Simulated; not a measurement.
| atom | x (Å) | y (Å) | z (Å) |
| --- | --- | --- | --- |
| Os | 0.2879 | 0.0351 | -0.2593 |
| C | 0.9622 | -1.1433 | 1.5602 |
| C | -0.4570 | -0.8341 | 1.6298 |
| C | -0.5984 | 0.5968 | 1.6838 |
| C | 0.7335 | 1.1798 | 1.6498 |
| C | 1.6707 | 0.1008 | 1.5619 |
| H | 1.4079 | -2.1432 | 1.5183 |
| H | -1.2718 | -1.5655 | 1.6888 |
| H | -1.5426 | 1.1456 | 1.7859 |
| H | 0.9790 | 2.2473 | 1.6829 |
| H | 2.7543 | 0.2127 | 1.4326 |
| Cl | 2.2375 | 0.3281 | -1.6711 |
| P | -0.7353 | 1.5701 | -1.4631 |
| F | -0.1711 | 3.0729 | -1.4431 |
| F | -2.2565 | 1.9322 | -1.0787 |
| F | -0.9350 | 1.4127 | -3.0450 |
| P | -0.5206 | -1.5773 | -1.5162 |
| F | 0.1311 | -2.0731 | -2.8923 |
| F | -2.0414 | -1.4867 | -2.0380 |
| F | -0.6345 | -3.0110 | -0.7873 |

Geometry: PBE-D4/def2-SVP; core potentials replace the inner electrons of Os.

Method: RKS PBE0-D4/def2-TZVP.

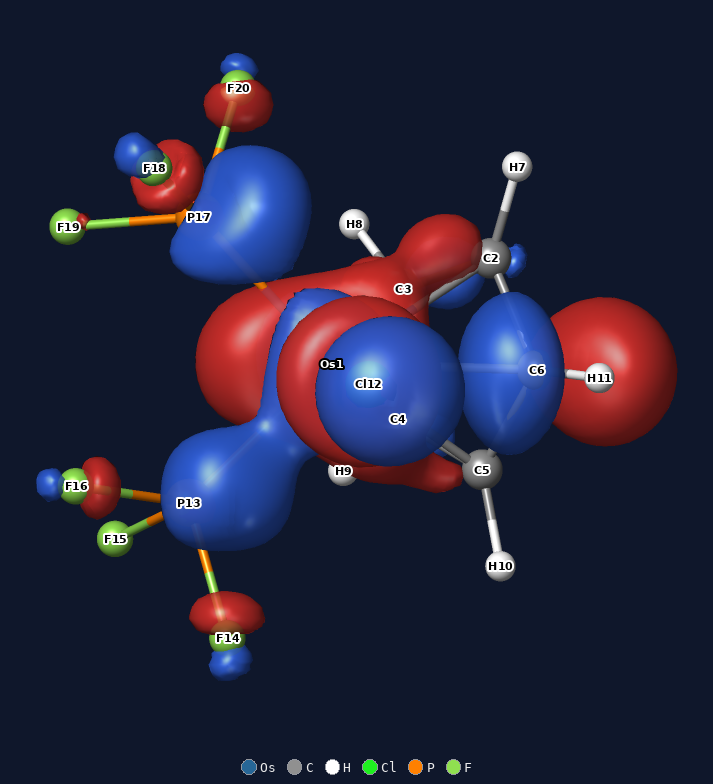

C₅H₅ClF₆OsP₂. One frontier orbital at ±0.1 Å⁻³ᐟ² (blue and red are the two phases), seen at a tilt.

Which orbital is it: HOMO or LUMO?

Answer. The LUMO, at −1.58 eV. It lies mainly on Os1 (about 35 %), Cl12 (about 20 %) and C6 (about 15 %).

Time and hardware: the PBE0-D4/def2-TZVP single point behind this (20 atoms in its input) took 63 s of wall time on 6 threads of Intel Xeon at 2.5 GHz. Command: `dft run in.yaml --threads 6 --pin off --events-out ev --progress --plain --max-ram 7833MiB`. The host was shared with other jobs. The program was a development build.
